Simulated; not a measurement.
# Single-point calculation, with input and output: GaAsCl (part 1 of 2)

System: GaAsCl (slab, 3 atoms in the cell).
Method: DFT PBE+D3(BJ), scalar-relativistic, plane waves, PAW, PAW set soft_1, spin-polarised.

Figures and captions count atoms from 1; the log counts them from 0 in places.

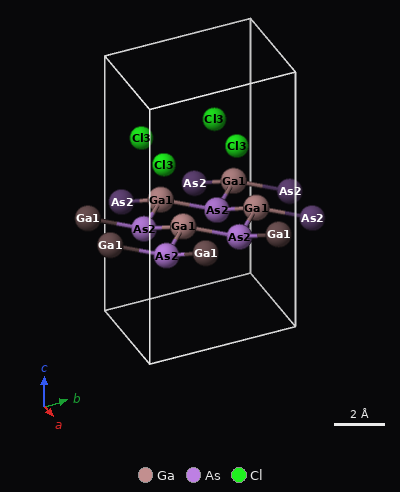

Figure 1. The structure (ball-and-stick view of the 2 × 2 repeat of the cell, with the vacuum cut short, seen slightly off an axis; neighbours outside the cell are drawn fainter; atoms are numbered from 1 in the order of the input).

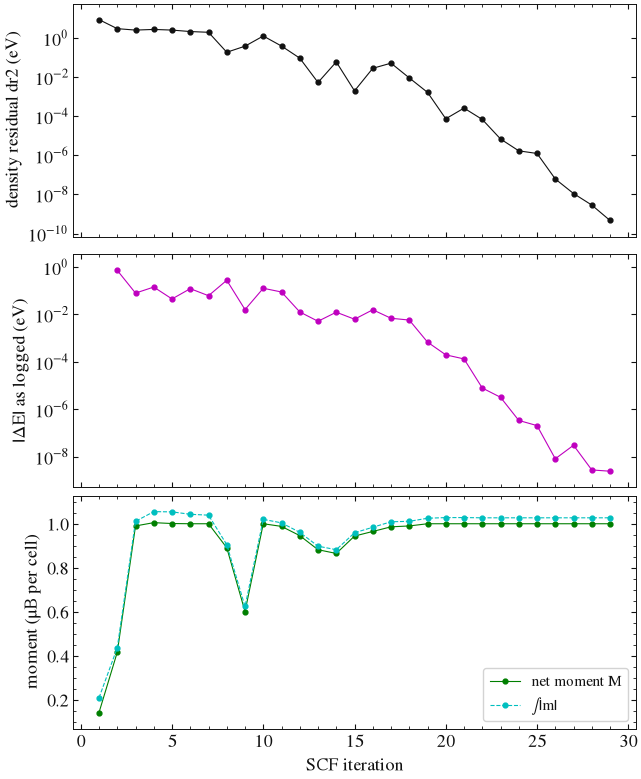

Figure 2. Convergence of the self-consistent field: density residual dr2, size of the energy change and magnetic moment against the SCF iteration. The residual falls unevenly and jumps up by a factor of two or more 5 times on the way down. The net moment goes from 0.1 to 1.0 μB per cell.

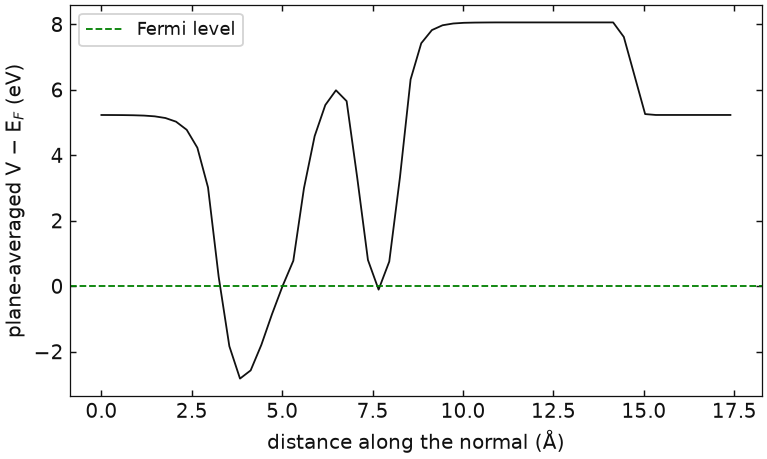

Figure 3. Plane average of the electrostatic potential energy of an electron across the cell, from the Fermi level. The vacuum level lies 8.06 eV above the Fermi level on the upper side and 5.23 eV on the lower.

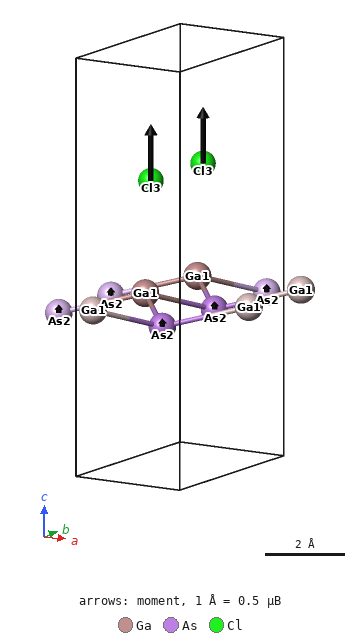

Figure 4. Magnetic moments of the sites as black arrows (ball-and-stick view of the 1 × 2 repeat of the cell, with the vacuum cut short, seen slightly off an axis; neighbours outside the cell are drawn fainter; atoms are numbered from 1 in the order of the input); small moments hardly show. The run is collinear, so the axis drawn is arbitrary. Site moments: Cl3 (0.73 μB); As2 (0.10 μB). They are counted near the atoms and needn't add up to the moment of the cell.

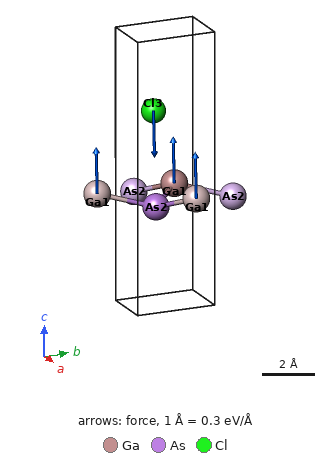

Figure 5. Forces on the atoms as blue arrows (ball-and-stick view of the cell of the calculation, with the vacuum cut short, seen slightly off an axis; neighbours outside the cell are drawn fainter; atoms are numbered from 1 in the order of the input); the smallest are left out. The largest act on Cl3 (0.56 eV/Å); Ga1 (0.56 eV/Å). The geometry is not a stationary point of this energy.

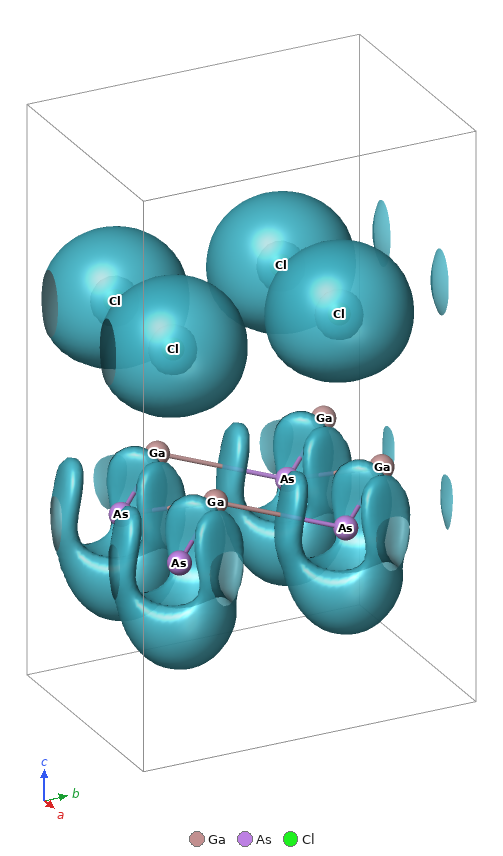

Figure 6. Isosurface of the ELF at 0.7 (cyan), seen slightly off an axis. Core shells and regions of very low density are left out. Sticks mark near contacts. Counts are for one cell; the picture repeats the cell along the surface. Along the contacts the grid gives the following. In a PAW calculation such maps are meaningful between the atoms, not at the nuclei.

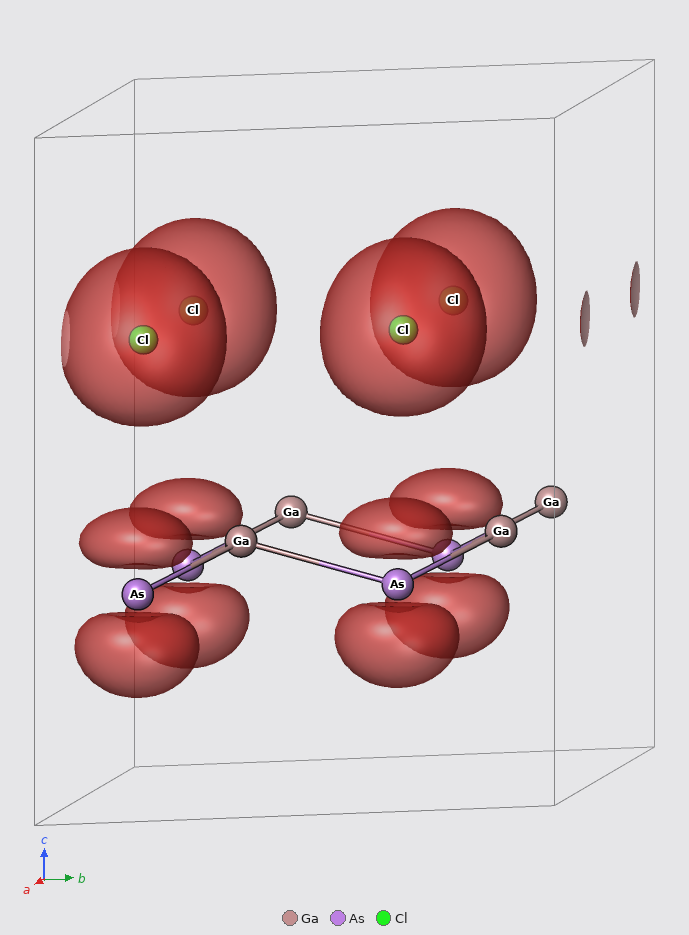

Figure 7. Isosurfaces of the magnetisation density (up minus down) at +0.02 (red) and −0.02 e/Å³ (blue), seen slightly off an axis. Sticks mark near contacts. The spin density sits on Cl: +0.7 μB in one cell of 3 atoms: a single local moment. The cell of the calculation (3 atoms) carries 1.0 μB net. Only one sign reaches the isovalue.

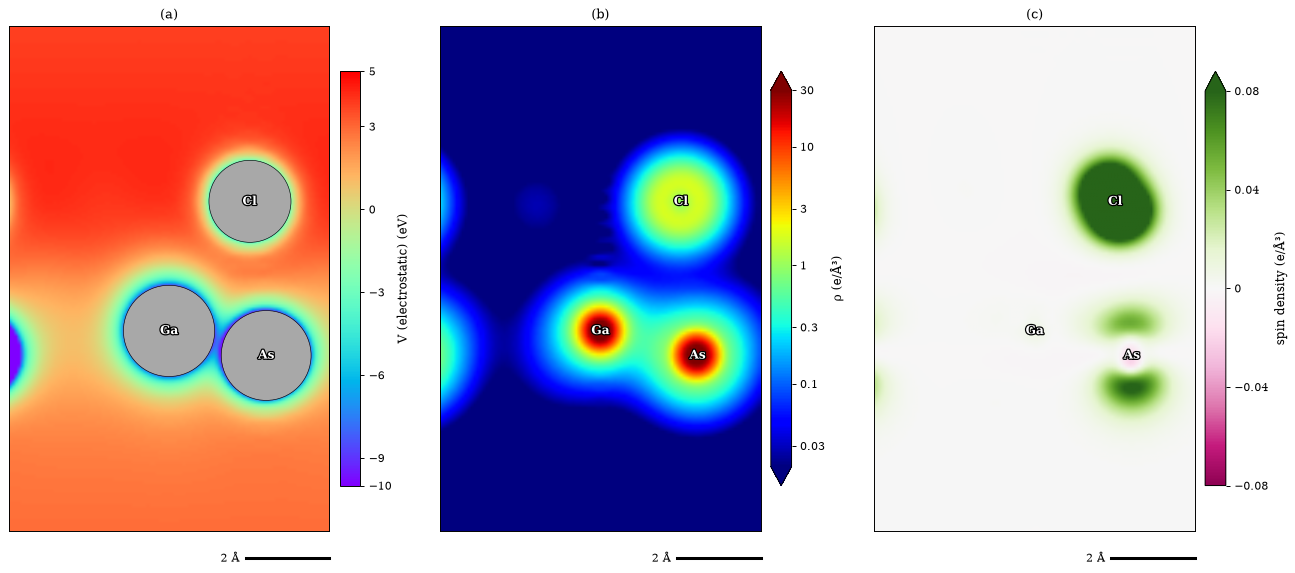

Figure 8. (a) electrostatic potential energy of an electron; (b) valence electron density; (c) spin density on the (110) plane of the calculation cell, a cut from vacuum to vacuum. Grey discs, where drawn, cover atomic cores. Ga–As (2.40 Å): ρ at the midpoint is about 0.53 e/Å³. Ga–Cl (3.66 Å): ρ at the midpoint is about 0.05 e/Å³. As–Cl (3.71 Å): ρ at the midpoint is about 0.06 e/Å³. The density dies away to nearly zero in the vacuum. The spin density sits on Cl: +0.7 μB in one cell of 3 atoms: a single local moment. The cell of the calculation (3 atoms) carries 1.0 μB net.

The input and output of the run follow.

Input file
```yaml
crystal:
  lattice:
    - [4.0241507618, 0.0, 0.0]
    - [-2.0120753809, 3.4850167884, 0.0]
    - [0.0, 0.0, 17.6876031795]
  atoms:
    - { symbol: Ga, position: [0.3333333333, 0.6666666667, 0.259368278] }
    - { symbol: As, position: [0.6666666667, 0.3333333333, 0.2261470907] }
    - { symbol: Cl, position: [0.5555555556, 1.3333333333, 0.4346322733], spin: 1.0 }
basis:
  ecutwfc: 420
kpoints:
  mp_grid: { grid: [9, 9, 1] }
hamiltonian:
  xc: pbe
  pseudopotentials: { kind: paw, paw: { folder: soft_1 } }
  dispersion: d3bj
scf:
  occupations: { method: gaussian, width: 0.05 }
output:
  forces: true
  eigenvalues: true
  populations: true
  write_density: true
  write_potential: true
  elf: true
  volumetric_format: npy
magnetization:
  spin_polarized: true
efield:
  axis: 3
  dipole_correction: true
  ramp_width: 0.04
```

Launched with:
```bash
dft run input.yaml --threads 1 --pin off --max-ram 3072MiB --backend cpu --events-out ev --progress --plain --runs-dir out
```

Log
```
Engine: dft, x86_64-unknown-linux-gnu
Pseudopotentials: kind: paw
Pseudopotential: Ga, paw, valence charge 13, recommended cutoff 420 eV (normal), [file]
Pseudopotential: As, paw, valence charge 15, recommended cutoff 420 eV (normal), [file]
Pseudopotential: Cl, paw, valence charge 7, recommended cutoff 420 eV (normal), [file]
Functional definition: PBE
  parameter kappa = 0.804
  parameter beta = 0.06672455060314922
  exchange = pbe_x(kappa = kappa, mu = beta*pi^2/3)
  correlation = pbe_c(beta = beta)
Crystal: 3 atoms, lattice volume = 248.055 Å³
Basis set: ecut = 420 eV, 4895 PW (Γ), exchange–correlation on 54×54×240 points (8 copies of the dense FFT grid, shifted against one another)
Bands: 22, of which v1, the nominal top of the filled ones, is band 18 counted from 1 (17 counted from 0)
Symmetry: 1 space group operations
k-points: 41 of 81 (time reversal used)
Non-local potential: Ga, projectors of the file, l = 0: 2, l = 1: 2, l = 2: 3, l = 3: 1
Non-local potential: As, projectors of the file, l = 0: 2, l = 1: 2, l = 2: 3, l = 3: 1
Non-local potential: Cl, projectors of the file, l = 0: 2, l = 1: 2, l = 2: 1
PAW form: soft (Blöchl's): semilocal exchange-correlation on the pseudo side does not see the compensation charge
PAW one-centre angular grid: Ga, 590 points (default); XC on 64 Gauss nodes
PAW one-centre angular grid: As, 590 points (default); XC on 64 Gauss nodes
PAW one-centre angular grid: Cl, 110 points (default); XC on 64 Gauss nodes
Starting moments: Σ|m| = 1 μB on 1 of 3 sites
Initial wavefunctions: pseudopotential atomic-orbital guess
Functional: x = pbe(κ = 0.804, μ = 0.2195149727645171), c = pbe(β = 0.06672455060314922)
```

Timing: the PBE+D3(BJ) single point behind this (3 atoms in its input) took 29 s of wall time on one thread of AMD EPYC 9R45 (Zen 5), with a peak memory of 0.71 GiB. The host was shared, so the time is rough. The program was a development build.
